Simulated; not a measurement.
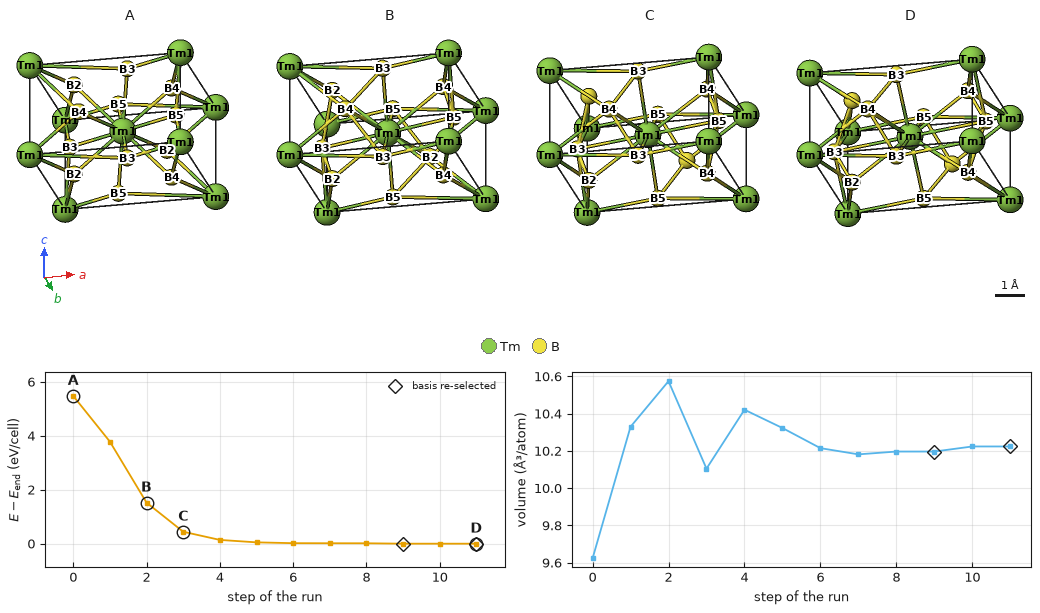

Frames of a relaxation of solid TmB4 (a generated structure, set up in I4/m) (coarse preliminary run), marked on the history of the run. The picture is a ball-and-stick view of the conventional cell (2 times the calculation's cell), seen from a free direction. Lengths and directions refer to the drawn axes.

Computed with DFT PBE, scalar-relativistic, plane waves, PAW; 4f electrons in the core of a trivalent norm-conserving potential. Settings: plane-wave cutoff 690 eV; k-point mesh 6 × 6 × 6; occupations gaussian; smearing width 0.1 eV; no spin polarisation; cell and atoms relaxed; force threshold 0.04 eV/Å; at most 70 steps.

What happens along the run?

Answer. The largest moves relative to the cell, 0.67 Å, are those of B2, B3, B4 and B5. B3 goes along [−2 −1 0]. Tm stays in place. The volume changes by +6.2 %, with a = b 5.377 → 5.794 Å (+7.8 %), c 3.328 → 3.045 Å (−8.5 %). Some distances before and after: B2–B4 2.405 → 1.658 Å, Tm1–B2 2.405 → 3.013 Å, B2–B3 2.379 → 1.922 Å, Tm1–B2 (another image) 3.401 → 3.014 Å. New bonds form, among them: B2–B4 (2.40 → 1.66 Å), B3–B5 (2.40 → 1.66 Å). Bond angles that change, for instance: Tm1–B4–Tm1 120.4° → 102.8°, Tm1–B4–Tm1 88.8° → 72.7°, Tm1–B4–Tm1 135.0° → 148.1°. The space group (tolerance 0.01 Å) goes from I4/m (No. 87) to I4/mmm (No. 139). Over 9 accepted moves (11 points after the start) the energy falls by 5.478 eV per cell of the calculation. Largest force component: 1.7 eV/Å at the start, 0.004 eV/Å at the end. Pressure: 15.47 GPa at the start and 0.07 GPa at the end. The SCF was repeated twice at an unchanged geometry on a basis and grid sized afresh for the cell, which shifted the energy by 14.7 meV per cell of the calculation at most. From step 0 to 2: B atoms move most (0.37 Å), volume +9.9 %, energy −3.955 eV per cell of the calculation. From step 2 to 3: B atoms move most (0.20 Å), volume −4.4 %, energy −1.079 eV per cell of the calculation. From step 3 to 11: B atoms move most (0.15 Å), volume +1.2 %, energy −0.443 eV per cell of the calculation.

```tsv
step	E − E(0), meV/atom	largest force component, eV/Å	pressure, GPa	volume, Å³/atom	note
0	0.00	1.6520	15.47	9.623	
1	-338.95	2.0497	-2.94	10.330	
2	-791.02	2.4136	-10.26	10.575	
3	-1006.87	2.5756	5.80	10.105	
4	-1067.47	1.0759	-3.07	10.421	
5	-1085.60	0.2970	-1.35	10.323	
6	-1091.71	0.0763	-0.05	10.215	
7	-1092.27	0.0753	0.15	10.182	
8	-1092.50	0.0159	0.04	10.197	
9	-1095.44	0.0161	0.38	10.197	same geometry, new basis
10	-1095.47	0.0033	0.07	10.224	
11	-1095.50	0.0040	0.07	10.224	same geometry, new basis
```

The PBE cell relaxation behind this (5 atoms in its input) took 49 s on one thread of Arm Neoverse V1, with a peak memory of 0.33 GiB. Launch command: `dft run input.yaml --threads 1 --pin off --max-ram 2560MiB --backend cpu --events-out ev --progress --plain --runs-dir out`. The host was shared, and the program was a development build.
